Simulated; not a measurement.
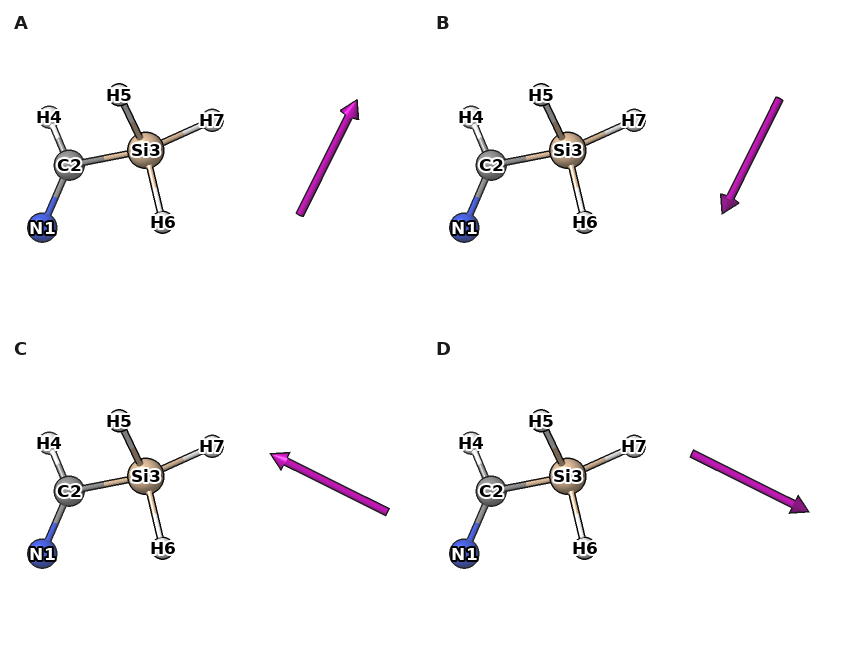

The same molecule four times, each with an arrow. State: neutral, doublet. The computed structure is the end point of a PBE0-D4/def2-TZVP optimisation. No frequency run is at hand to confirm it as a minimum. Level of theory: UKS PBE0-D4/def2-TZVP.

Which arrow points along the dipole moment, from the negative to the positive end?

A. The dipole moment is 2.43 D; it points from the side of N1 to the side of H5, H7 (the outermost atoms at the two ends).

Time and hardware: the PBE0-D4/def2-TZVP run behind this (7 atoms in its input) needed 19 s (wall time) on 2 threads of AMD EPYC 7B13. The host was shared with other jobs. The program was a development build.
